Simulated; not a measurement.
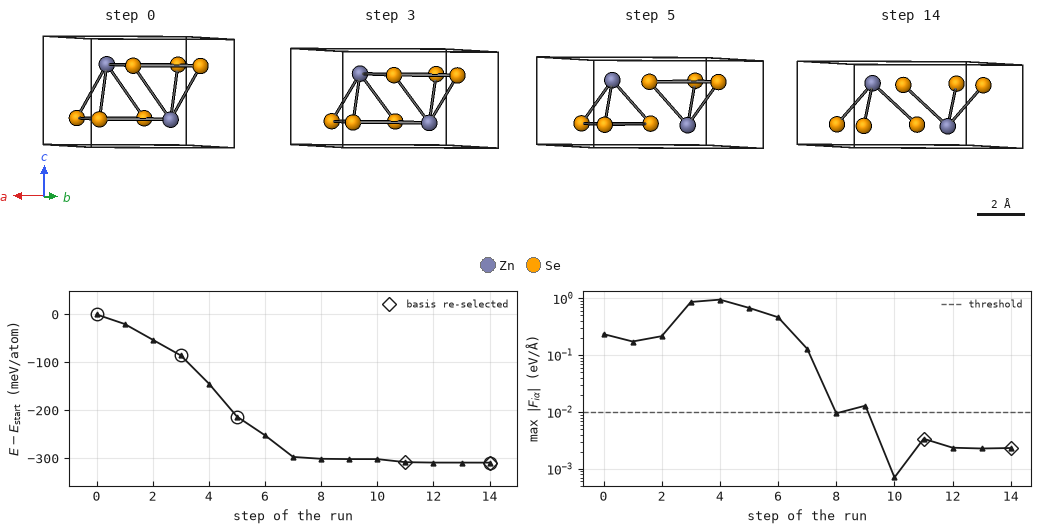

Frames of a relaxation of solid ZnSe3 (built on the Ni3Sn (D0_19)_194 type), marked on the history of the run. A ball-and-stick model of the cell of the calculation, seen from a free direction.

Case: Ni3Sn (D0_19) type (P6_3/mmc, No. 194).

Method: DFT PBE, scalar-relativistic, plane waves, PAW.

The input:
```yaml
crystal:
  lattice:
    - [6.2711014769, 0.0, 0.0]
    - [-3.1355507385, 5.4309331887, 0.0]
    - [0.0, 0.0, 4.666577858]
  atoms:
    - { symbol: Zn, position: [0.3333333333, 0.6666666667, 0.25] }
    - { symbol: Zn, position: [0.6666666667, 0.3333333333, 0.75] }
    - { symbol: Se, position: [0.8233865561, 0.6467731122, 0.25] }
    - { symbol: Se, position: [0.1766134439, 0.8233865561, 0.75] }
    - { symbol: Se, position: [0.3532268878, 0.1766134439, 0.25] }
    - { symbol: Se, position: [0.1766134439, 0.3532268878, 0.75] }
    - { symbol: Se, position: [0.8233865561, 0.1766134439, 0.25] }
    - { symbol: Se, position: [0.6467731122, 0.8233865561, 0.75] }
basis:
  ecutwfc: 420
kpoints:
  mp_grid: { grid: [6, 6, 8] }
hamiltonian:
  xc: pbe
scf:
  occupations: { method: gaussian, width: 0.1 }
output:
  forces: true
  stress: true
  eigenvalues: true
relax:
  adjacent_minimum: "off"
  f_tol: 0.01
  max_steps: 80
  cell: { stress_tol: 0.05 }
```

Run as
```bash
dft run input.yaml --threads 1 --pin off --max-ram 2560MiB --backend cpu --events-out ev --progress --plain --runs-dir out
```

What happens along the run?

Answer. Over 12 accepted moves (14 points after the start) the energy falls by 309 meV per atom. Largest force component: 0.23 eV/Å at the start, 0.0023 eV/Å at the end. The pressure goes from 0.48 to 0.00 GPa. At 2 points the geometry stayed and the basis and grid were re-selected for the new cell (energy shift of 6.4 meV per atom at most each time). The largest moves relative to the cell, 0.017 Å, are those of Se3, Se4, Se5, Se6, Se7 and Se8. Se6 goes along [−1 −2 0]. Zn stays in place. The drawn cell changes as follows: a = b 6.271 → 7.395 Å (+17.9 %), c 4.667 → 3.585 Å (−23.2 %); the volume changes by +6.8 %. Near-neighbour distances that change, for instance: Se3–Se5 3.323 → 3.889 Å, Zn1–Se3 3.137 → 3.699 Å, Se3–Se5 (another image) 2.948 → 3.507 Å, Zn1–Se4 2.888 → 2.704 Å. Bond angles that change, for instance: Se4–Zn1–Se4 107.8° → 83.0°, Zn1–Se4–Zn1 107.8° → 83.0°, Se4–Zn1–Se6 61.4° → 80.8°. The space group stays P6_3/mmc (No. 194). Energy changes below include the shifts from bases selected anew. From step 0 to 3: Se atoms move most (0.24 Å), volume +4.5 %, energy −85.4 meV per atom. From step 3 to 5: volume +8.0 %, energy −127 meV per atom. From step 5 to 14: Se atoms move most (0.28 Å), volume −5.3 %, energy −96.0 meV per atom.

The PBE cell relaxation behind this (8 atoms in its input) took 3.3 min of wall time on one thread of AMD EPYC 9R45 (Zen 5), with a peak memory of 0.68 GiB. The host was shared with other jobs. The program was a development build.
